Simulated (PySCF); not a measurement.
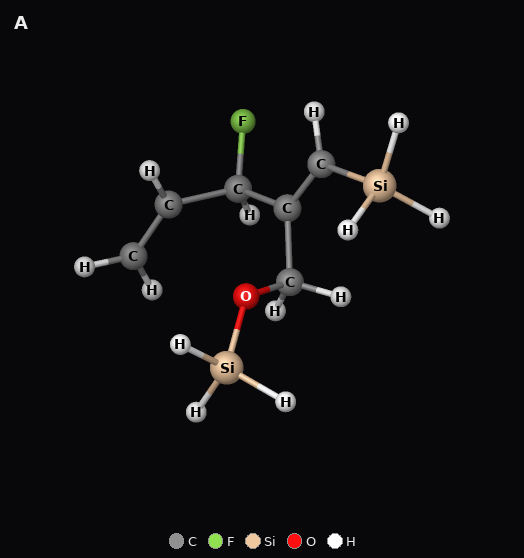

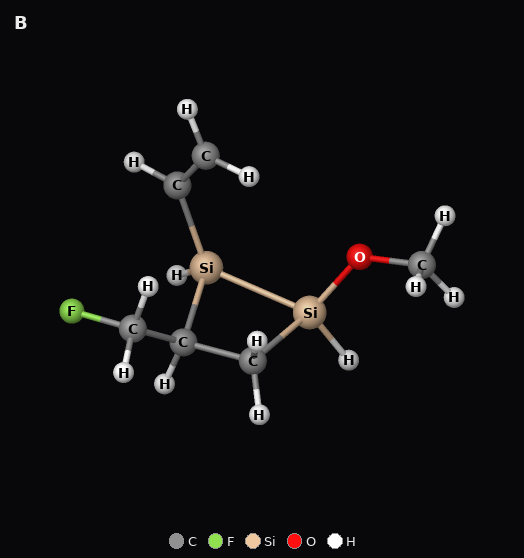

2 stationary structures of one formula. Geometries: GFN2-xTB. Electronic energies: PBE0/pcSseg-1 (PySCF 2.14.0), without zero-point energy. No frequency run is at hand to confirm each as a minimum. Each is one conformer, not always the lowest.

> Which is lowest in energy, and by how much?

B is lowest; A lies 22.6 kcal/mol above it. A is `C=C[C@@H](F)/C(=C/[SiH3])CO[SiH3]`, B is `C=C[Si@@H]1[C@H](CF)C[Si@@H]1OC`.

The geometry is semi-empirical. Around Si such bond lengths and angles can be off by a tenth of an ångström or more and by several degrees, and values that hang on the shape move with them.

Time and hardware: two timed runs behind this (PBE0/pcSseg-1 NMR shielding; inputs of 23 atoms) needed 2.1 min of wall time each, on one thread of Arm Neoverse N1. The hosts were shared with other jobs.
